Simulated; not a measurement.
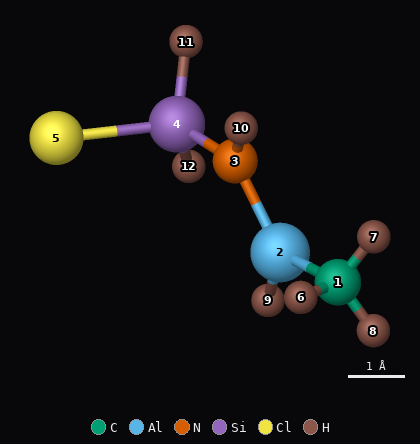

Figure 1. The input geometry (ball-and-stick view, seen at a tilt; atoms are numbered from 1 in the order of the input). Sticks mark near contacts.

CH7AlClNSi: nudged elastic band

- system: CH7AlClNSi
- method: RKS B3LYP/6-31G

It belongs to a series of runs on one base structure; here: band between the two ends. Figures and captions count atoms from 1; the log counts them from 0 in places.

**The input**
```yaml
crystal:
  periodic: [false, false, false]
  atoms:
    - { symbol: C, position_ang: [-1.065063, 0.929338, -2.148252] }
    - { symbol: Al, position_ang: [0.075378, -0.173807, -0.977252] }
    - { symbol: "N", position_ang: [-0.140415, -0.049717, 0.833962] }
    - { symbol: Si, position_ang: [0.810725, -0.852474, 2.078237] }
    - { symbol: Cl, position_ang: [2.405738, 0.455366, 2.907444] }
    - { symbol: H, position_ang: [-0.737045, 1.977811, -2.141738] }
    - { symbol: H, position_ang: [-2.113321, 0.915485, -1.824031] }
    - { symbol: H, position_ang: [-1.026384, 0.578399, -3.185928] }
    - { symbol: H, position_ang: [1.199127, -1.21265, -1.440005] }
    - { symbol: H, position_ang: [-0.844492, 0.597799, 1.182476] }
    - { symbol: H, position_ang: [-0.015046, -1.20906, 3.27361] }
    - { symbol: H, position_ang: [1.527698, -2.01159, 1.475375] }
basis:
  gaussian: { orbitals: "6-31G" }
hamiltonian:
  xc: b3lyp
neb:
  order_check: false
  images: 4
  f_tol: 0.03
  max_iterations: 60
  climbing: false
  final_atoms:
    - { symbol: C, position_ang: [-0.05490615, 0.67962253, -1.97414719] }
    - { symbol: Al, position_ang: [-1.27198385, -0.079697, -0.62319498] }
    - { symbol: "N", position_ang: [-0.63039644, -0.61900651, 1.00250013] }
    - { symbol: Si, position_ang: [1.00815774, -0.50860531, 1.63212325] }
    - { symbol: Cl, position_ang: [1.34015432, 1.32447842, 2.8451181] }
    - { symbol: H, position_ang: [0.33305198, -0.10442405, -2.6390214] }
    - { symbol: H, position_ang: [0.80664369, 1.18566102, -1.52413052] }
    - { symbol: H, position_ang: [-0.58381866, 1.40486977, -2.60443432] }
    - { symbol: H, position_ang: [-2.84283444, -0.32830547, -0.80881825] }
    - { symbol: H, position_ang: [-1.31776972, -0.98275796, 1.65968522] }
    - { symbol: H, position_ang: [1.32209149, -1.62883671, 2.57184784] }
    - { symbol: H, position_ang: [1.96851007, -0.39809873, 0.49637011] }
  initial_path:
    images:
      - { positions_ang: [[-1.065063, 0.929338, -2.148252], [0.075378, -0.173807, -0.977252], [-0.140415, -0.049717, 0.833962], [0.810725, -0.852474, 2.078237], [2.405738, 0.455366, 2.907444], [-0.737045, 1.977811, -2.141738], [-2.113321, 0.915485, -1.824031], [-1.026384, 0.578399, -3.185928], [1.199127, -1.21265, -1.440005], [-0.844492, 0.597799, 1.182476], [-0.015046, -1.20906, 3.27361], [1.527698, -2.01159, 1.475375]] }
      - { positions_ang: [[-0.72528986, 0.95212194, -1.90673263], [-0.27931261, -0.39863236, -0.93930321], [-0.37223126, -0.48290423, 0.89269984], [0.78103807, -0.56404308, 1.90328491], [1.53458017, 1.01105661, 2.43650064], [-0.09850389, 1.67276153, -1.79180967], [-1.59338279, 1.27823534, -1.51582954], [-0.73841501, 0.78583608, -2.97121676], [0.1945106, -1.4620636, -1.61637054], [-0.68771103, -0.49050465, 1.14901163], [0.38498985, -0.99948948, 3.17648361], [1.67662773, -1.3574741, 1.21717971]] }
      - { positions_ang: [[-0.38551671, 0.97490587, -1.66521325], [-0.63400321, -0.62345773, -0.90135443], [-0.60404752, -0.91609146, 0.95143768], [0.75135114, -0.27561216, 1.72833281], [0.66342234, 1.56674722, 1.96555727], [0.54003722, 1.36771206, -1.44188133], [-1.07344458, 1.64098569, -1.20762808], [-0.45044601, 0.99327317, -2.75650551], [-0.81010579, -1.7114772, -1.79273607], [-0.53093005, -1.57880831, 1.11554726], [0.78502571, -0.78991896, 3.07935723], [1.82555746, -0.7033582, 0.95898443]] }
      - { positions_ang: [[-0.18348534, 0.92496278, -1.63039229], [-0.90347558, -0.60463572, -0.83054303], [-0.70204381, -1.02994936, 0.98514531], [0.79083769, -0.20683842, 1.63911006], [0.4503056, 1.74056971, 1.95309209], [0.75405662, 0.95126505, -1.54133801], [-0.48945165, 1.69502089, -1.14764799], [-0.36193294, 1.15856732, -2.64020678], [-1.61849808, -1.53460829, -1.66649872], [-0.6255856, -1.8949197, 1.2109891], [1.0524532, -0.8738743, 2.9390048], [1.91371988, -0.38065995, 0.76318345]] }
      - { positions_ang: [[-0.11919575, 0.80229265, -1.80226974], [-1.08772972, -0.34216636, -0.726869], [-0.66622013, -0.82447794, 0.99382272], [0.89949771, -0.35772186, 1.63561666], [0.89522996, 1.53252406, 2.3991051], [0.5435543, 0.4234205, -2.09017971], [0.15859602, 1.44034096, -1.33588925], [-0.4728758, 1.28171854, -2.62232055], [-2.23066626, -0.93145688, -1.23765848], [-0.97167766, -1.43883883, 1.43533716], [1.18727235, -1.25135551, 2.75542632], [1.94111498, -0.38937934, 0.62977678]] }
      - { positions_ang: [[-0.05490615, 0.67962253, -1.97414719], [-1.27198385, -0.079697, -0.62319498], [-0.63039644, -0.61900651, 1.00250013], [1.00815774, -0.50860531, 1.63212325], [1.34015432, 1.32447842, 2.8451181], [0.33305198, -0.10442405, -2.6390214], [0.80664369, 1.18566102, -1.52413052], [-0.58381866, 1.40486977, -2.60443432], [-2.84283444, -0.32830547, -0.80881825], [-1.31776972, -0.98275796, 1.65968522], [1.32209149, -1.62883671, 2.57184784], [1.96851007, -0.39809873, 0.49637011]] }
```

Run on 1 thread of Intel Xeon (Emerald Rapids), 360 GiB of memory available, shared host.

Command:
```bash
dft run input.yaml --threads 1 --pin off --max-ram 2048MiB --backend cpu --events-out ev --progress --plain --runs-dir out
```

**The program's output**
```
Engine: dft, x86_64-unknown-linux-gnu
Functional definition: B3LYP
  parameter a0 = 0.2
  parameter ax = 0.72
  parameter ac = 0.81
  exchange = (1 - a0 - ax)*slater_x + ax*b88_x + a0*exact_x
  correlation = (1 - ac)*vwn_rpa_c + ac*lyp_c
961 factors; integrals over basis functions are off by at most 1.7e-4 eV
mean field evaluation 1: about -29627.0853 eV, gradient 7.3e1 eV
mean field evaluation 2: about -29602.1770 eV, gradient 1.2e2 eV
mean field evaluation 4: about -29638.7973 eV, gradient 7.6e0 eV
mean field evaluation 8: about -29638.9430 eV, gradient 7.9e-2 eV
mean field -29638.94302897 eV, -1089.2110663174 hartree, gradient 2.7e-5 eV, S^2 0.000000; 0 other end points of the search recorded, 0 dependent functions left out
the calculation of the forces begins
reference -29638.94333361 eV, -1089.2110775128 hartree; 32, 32 occupied and 39, 39 virtual orbitals, 961 factors
961 factors; integrals over basis functions are off by at most 1.7e-4 eV
mean field evaluation 16: about -29627.1181 eV, gradient 7.3e1 eV
mean field -29638.93783471 eV, -1089.2108754318 hartree, gradient 2.2e-5 eV, S^2 0.000000; 0 other end points of the search recorded, 0 dependent functions left out
[... from here on the field's lines of each further geometry are left out, up to the last ...]
NEB iter   1: max|band force component| = 2.570e2 eV/Å  barrier→ = 52.3116 eV  barrier← = 52.3064 eV  Δτ_max = 0.1992 Å  (141 SCF iters)
NEB iter   2: max|band force component| = 6.960e1 eV/Å  barrier→ = 15.5363 eV  barrier← = 15.5311 eV  Δτ_max = 0.2000 Å  (116 SCF iters)
NEB iter   3: max|band force component| = 4.584e1 eV/Å  barrier→ = 7.9304 eV  barrier← = 7.9252 eV  Δτ_max = 0.2000 Å  (107 SCF iters)
NEB iter   4: max|band force component| = 1.981e1 eV/Å  barrier→ = 2.7888 eV  barrier← = 2.7836 eV  Δτ_max = 0.1989 Å  (110 SCF iters)
NEB iter   5: max|band force component| = 9.298e0 eV/Å  barrier→ = 1.1484 eV  barrier← = 1.1432 eV  Δτ_max = 0.1982 Å  (107 SCF iters)
NEB iter   6: max|band force component| = 4.841e0 eV/Å  barrier→ = 1.9511 eV  barrier← = 1.9459 eV  Δτ_max = 0.0988 Å  (107 SCF iters)
NEB iter   7: max|band force component| = 2.595e0 eV/Å  barrier→ = 0.7813 eV  barrier← = 0.7762 eV  Δτ_max = 0.0494 Å  (107 SCF iters)
NEB iter   8: max|band force component| = 1.804e0 eV/Å  barrier→ = 0.5493 eV  barrier← = 0.5441 eV  Δτ_max = 0.0247 Å  (104 SCF iters)
NEB iter   9: max|band force component| = 1.305e0 eV/Å  barrier→ = 0.5038 eV  barrier← = 0.4986 eV  Δτ_max = 0.0492 Å  (105 SCF iters)
NEB iter  10: max|band force component| = 6.305e-1 eV/Å  barrier→ = 0.4678 eV  barrier← = 0.4626 eV  Δτ_max = 0.0999 Å  (103 SCF iters)
NEB iter  11: max|band force component| = 5.185e-1 eV/Å  barrier→ = 0.4382 eV  barrier← = 0.4330 eV  Δτ_max = 0.1938 Å  (99 SCF iters)
NEB iter  12: max|band force component| = 3.191e-1 eV/Å  barrier→ = 0.4274 eV  barrier← = 0.4222 eV  Δτ_max = 0.1175 Å  (103 SCF iters)
NEB iter  13: max|band force component| = 1.842e-1 eV/Å  barrier→ = 0.4155 eV  barrier← = 0.4103 eV  Δτ_max = 0.1400 Å  (103 SCF iters)
NEB iter  14: max|band force component| = 1.269e-1 eV/Å  barrier→ = 0.4111 eV  barrier← = 0.4059 eV  Δτ_max = 0.0805 Å  (103 SCF iters)
NEB iter  15: max|band force component| = 7.273e-2 eV/Å  barrier→ = 0.4054 eV  barrier← = 0.4002 eV  Δτ_max = 0.1348 Å  (103 SCF iters)
NEB iter  16: max|band force component| = 7.273e-2 eV/Å  barrier→ = 0.3996 eV  barrier← = 0.3944 eV  Δτ_max = 0.0679 Å  (99 SCF iters)
NEB iter  17: max|band force component| = 1.735e-1 eV/Å  barrier→ = 0.3976 eV  barrier← = 0.3924 eV  Δτ_max = 0.0339 Å  (102 SCF iters)
NEB iter  18: max|band force component| = 1.282e-1 eV/Å  barrier→ = 0.3959 eV  barrier← = 0.3907 eV  Δτ_max = 0.0339 Å  (104 SCF iters)
NEB iter  19: max|band force component| = 6.817e-2 eV/Å  barrier→ = 0.3952 eV  barrier← = 0.3900 eV  Δτ_max = 0.0339 Å  (98 SCF iters)
NEB iter  20: max|band force component| = 4.732e-2 eV/Å  barrier→ = 0.3949 eV  barrier← = 0.3897 eV  Δτ_max = 0.0339 Å  (94 SCF iters)
NEB iter  21: max|band force component| = 3.296e-2 eV/Å  barrier→ = 0.3950 eV  barrier← = 0.3898 eV  Δτ_max = 0.0339 Å  (91 SCF iters)
the calculation of the forces begins
reference -29638.93608558 eV, -1089.2108111528 hartree; 32, 32 occupied and 39, 39 virtual orbitals, 961 factors
961 factors; integrals over basis functions are off by at most 1.7e-4 eV
mean field -29638.54781395 eV, -1089.1965424334 hartree, gradient 2.1e-5 eV, S^2 0.000000; 1 other end points of the search recorded, 0 dependent functions left out
the calculation of the forces begins
reference -29638.54812524 eV, -1089.1965538732 hartree; 32, 32 occupied and 39, 39 virtual orbitals, 961 factors
NEB iter  22: max|band force component| = 2.985e-2 eV/Å  barrier→ = 0.3952 eV  barrier← = 0.3900 eV  Δτ_max = 0.0000 Å  (186 SCF iters)
```

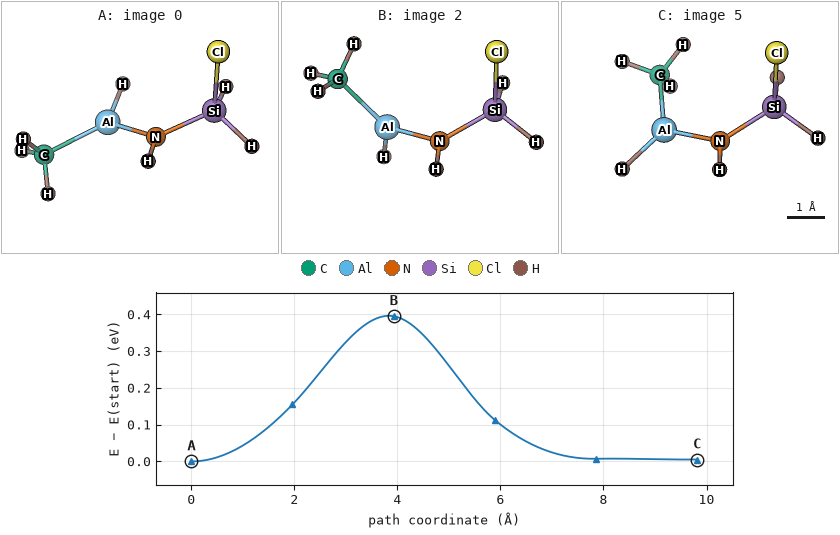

Figure 2. Images of the last band (counted from 0; ball-and-stick, seen at a tilt) above the energy along the path; the line is a cubic interpolation that uses the forces. The highest image is number 2, 0.395 eV above the start and 0.390 eV above the end; the end lies 0.005 eV above the start. The path is 9.82 Å long. The band converged in 22 iterations.

```
Total energy: -29638.54812524 eV, -1089.1965538732 hartree
Atom 0 at    -0.605291     1.069671    -1.939797 Å, force    -0.010599    -0.009000     0.001457 eV/Å
Atom 1 at    -0.439757    -0.648510    -0.993937 Å, force    -0.006663    -0.008291    -0.008422 eV/Å
Atom 2 at    -0.432771    -0.734812     0.857442 Å, force    -0.009667    -0.002960    -0.007031 eV/Å
Atom 3 at     0.935571    -0.520521     1.927447 Å, force     0.001433    -0.016196     0.007409 eV/Å
Atom 4 at     1.223389     1.567768     2.649148 Å, force    -0.005451     0.018068     0.001159 eV/Å
Atom 5 at     0.152107     1.790726    -1.606209 Å, force     0.007370     0.001010     0.002854 eV/Å
Atom 6 at    -1.583115     1.529161    -1.734549 Å, force     0.012005     0.003001    -0.002993 eV/Å
Atom 7 at    -0.512061     0.942185    -3.024261 Å, force     0.006889     0.009101     0.004330 eV/Å
Atom 8 at    -0.323395    -2.046063    -1.777586 Å, force    -0.014652     0.000353     0.002134 eV/Å
Atom 9 at    -1.324376    -0.875710     1.329468 Å, force     0.019302    -0.007372     0.004445 eV/Å
Atom 10 at     0.800859    -1.315317     3.186700 Å, force     0.001746     0.002573    -0.007284 eV/Å
Atom 11 at     2.185741    -0.813678     1.160033 Å, force    -0.001715     0.009714     0.001944 eV/Å
Dipole moment:    -0.372852    -0.486048    -0.375314 e Å
this run last wrote the band of iteration 22 to [file]
```

**The last band as extended XYZ (Å, eV, eV/Å)**
```
12
Properties=species:S:1:pos:R:3:forces:R:3 image=0 energy=-29638.94303
C    -1.0651    0.9293   -2.1483    0.0001  -0.0015   0.0017
Al    0.0754   -0.1738   -0.9773    0.0068   0.0046   0.0030
N    -0.1404   -0.0497    0.8340    0.0015  -0.0032  -0.0052
Si    0.8107   -0.8525    2.0782    0.0043   0.0038  -0.0005
Cl    2.4057    0.4554    2.9074   -0.0027  -0.0002  -0.0003
H    -0.7370    1.9778   -2.1417    0.0005  -0.0023   0.0007
H    -2.1133    0.9155   -1.8240   -0.0018   0.0021  -0.0022
H    -1.0264    0.5784   -3.1859   -0.0017  -0.0013   0.0005
H     1.1991   -1.2127   -1.4400   -0.0029   0.0000  -0.0006
H    -0.8445    0.5978    1.1825   -0.0016   0.0021   0.0010
H    -0.0150   -1.2091    3.2736   -0.0005  -0.0027   0.0015
H     1.5277   -2.0116    1.4754   -0.0020  -0.0014   0.0003
12
Properties=species:S:1:pos:R:3:forces:R:3 image=1 energy=-29638.78811
C    -0.8706    1.0247   -2.0636   -0.0202  -0.0017  -0.0113
Al   -0.2258   -0.4813   -0.9730    0.0183   0.0141  -0.0007
N    -0.3820   -0.3960    0.8545    0.0255   0.0161  -0.0067
Si    0.8845   -0.7632    2.0155   -0.0114  -0.0168   0.0103
Cl    1.8230    1.1186    2.7541    0.0334  -0.0328   0.0111
H    -0.1390    1.8407   -1.9561   -0.0344   0.0054  -0.0231
H    -1.8399    1.4241   -1.7447   -0.0275  -0.0145  -0.0017
H    -0.9282    0.7731   -3.1281   -0.0325  -0.0107  -0.0052
H     0.5524   -1.7566   -1.5436    0.0833   0.0232   0.0146
H    -1.1887    0.0905    1.2401    0.0083   0.0700  -0.0071
H     0.4200   -1.4285    3.2706   -0.0281  -0.0099   0.0041
H     1.9711   -1.5012    1.3083   -0.0148  -0.0423   0.0157
12
Properties=species:S:1:pos:R:3:forces:R:3 image=2 energy=-29638.54781
C    -0.6053    1.0697   -1.9398   -0.0106  -0.0090   0.0015
Al   -0.4398   -0.6485   -0.9939   -0.0067  -0.0083  -0.0084
N    -0.4328   -0.7348    0.8574   -0.0097  -0.0030  -0.0070
Si    0.9356   -0.5205    1.9274    0.0014  -0.0162   0.0074
Cl    1.2234    1.5678    2.6491   -0.0055   0.0181   0.0012
H     0.1521    1.7907   -1.6062    0.0074   0.0010   0.0029
H    -1.5831    1.5292   -1.7345    0.0120   0.0030  -0.0030
H    -0.5121    0.9422   -3.0243    0.0069   0.0091   0.0043
H    -0.3234   -2.0461   -1.7776   -0.0147   0.0004   0.0021
H    -1.3244   -0.8757    1.3295    0.0193  -0.0074   0.0044
H     0.8009   -1.3153    3.1867    0.0017   0.0026  -0.0073
H     2.1857   -0.8137    1.1600   -0.0017   0.0097   0.0019
12
Properties=species:S:1:pos:R:3:forces:R:3 image=3 energy=-29638.83020
C    -0.3046    1.0402   -1.8532    0.0049  -0.0093   0.0032
Al   -0.8345   -0.6077   -0.9190   -0.0316   0.0006   0.0127
N    -0.4022   -0.9351    0.8318    0.0143  -0.0159  -0.0338
Si    0.9758   -0.4186    1.7943   -0.0067   0.0163   0.0136
Cl    0.8526    1.6786    2.5119   -0.0356   0.0090   0.0048
H     0.6040    1.5066   -1.4595    0.0379  -0.0096   0.0111
H    -1.1183    1.7713   -1.7294    0.0231   0.0063  -0.0097
H    -0.1794    0.8761   -2.9297    0.0267  -0.0058   0.0033
H    -1.7541   -1.7484   -1.5648   -0.0851   0.0151   0.0120
H    -1.0561   -1.5277    1.3394    0.0207  -0.0565   0.0001
H     1.0684   -1.2486    3.0354    0.0201   0.0013  -0.0112
H     2.2251   -0.4419    0.9766    0.0112   0.0484  -0.0062
12
Properties=species:S:1:pos:R:3:forces:R:3 image=4 energy=-29638.93578
C    -0.0731    0.7922   -1.9415    0.0041   0.0076  -0.0078
Al   -1.1981   -0.2520   -0.7072   -0.0095  -0.0055   0.0009
N    -0.5537   -0.7937    0.9167    0.0017  -0.0013   0.0039
Si    1.0010   -0.4464    1.6619    0.0050  -0.0021   0.0050
Cl    0.9118    1.2764    3.0631    0.0021   0.0016  -0.0036
H     0.9970    0.6824   -1.7333   -0.0032  -0.0011   0.0012
H    -0.3123    1.8625   -1.8755   -0.0011  -0.0020   0.0010
H    -0.2527    0.4854   -2.9796    0.0007   0.0039   0.0030
H    -2.7012   -0.7265   -0.9918    0.0019  -0.0028   0.0003
H    -1.2003   -1.3190    1.5025    0.0011   0.0036  -0.0069
H     1.4851   -1.5784    2.5111   -0.0035   0.0016   0.0020
H     1.9733   -0.0382    0.6075    0.0007  -0.0034   0.0011
12
Properties=species:S:1:pos:R:3:forces:R:3 image=5 energy=-29638.93784
C    -0.0549    0.6796   -1.9741   -0.0019   0.0004   0.0018
Al   -1.2720   -0.0797   -0.6232    0.0071   0.0012   0.0043
N    -0.6304   -0.6190    1.0025    0.0036   0.0000  -0.0015
Si    1.0082   -0.5086    1.6321   -0.0042   0.0005  -0.0009
Cl    1.3402    1.3245    2.8451    0.0010  -0.0016  -0.0040
H     0.3331   -0.1044   -2.6390    0.0002  -0.0009   0.0011
H     0.8066    1.1857   -1.5241   -0.0017  -0.0001   0.0015
H    -0.5838    1.4049   -2.6044    0.0008   0.0001  -0.0021
H    -2.8428   -0.3283   -0.8088   -0.0038   0.0005  -0.0017
H    -1.3178   -0.9828    1.6597   -0.0009  -0.0017  -0.0006
H     1.3221   -1.6288    2.5718    0.0006   0.0005   0.0004
H     1.9685   -0.3981    0.4964   -0.0006   0.0011   0.0017
```

**Results in brief**

```json
{"quantity": "outcome", "value": "converged"}
{"quantity": "highest image above the start", "value": "0.395 eV"}
{"quantity": "highest image above the end", "value": "0.390 eV"}
{"quantity": "wall time", "value": "5.8 min"}
{"quantity": "peak memory", "value": "0.21 GiB"}
```

Whether the highest image is a saddle point, and of what order, was not checked.
